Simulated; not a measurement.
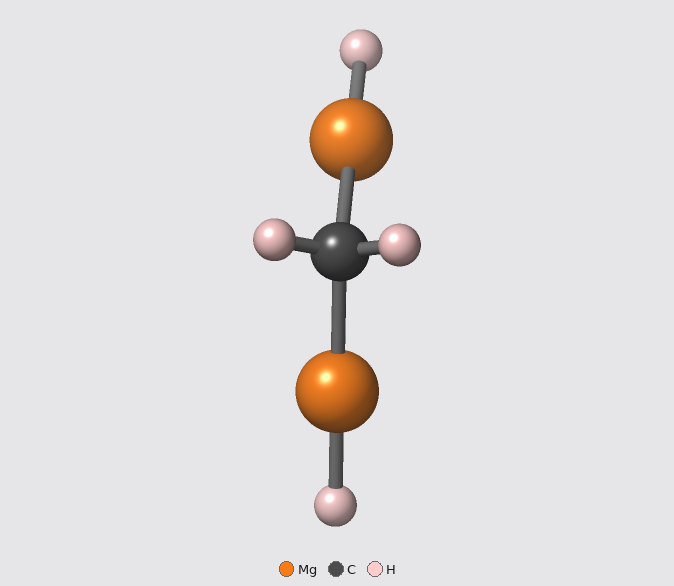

Ball-and-stick drawing of a structure. Every bond is drawn as one stick, whatever its order.

The geometry was computed by an optimisation with PBE0-D4/def2-TZVP. No frequency run is at hand to confirm it as a minimum.

Describe the molecule.

It has 7 atoms: 1 carbon, 4 hydrogen and 2 magnesium (CH4Mg2). This geometry has C2v symmetry. Coordination: 2 Mg linear; 1 C tetrahedral.

Time and hardware: the PBE0-D4/def2-TZVP run behind this (7 atoms in its input) took 8 s (wall time) on 2 threads of Arm Neoverse V2. The host was shared, so the time is rough. The program was a development build.
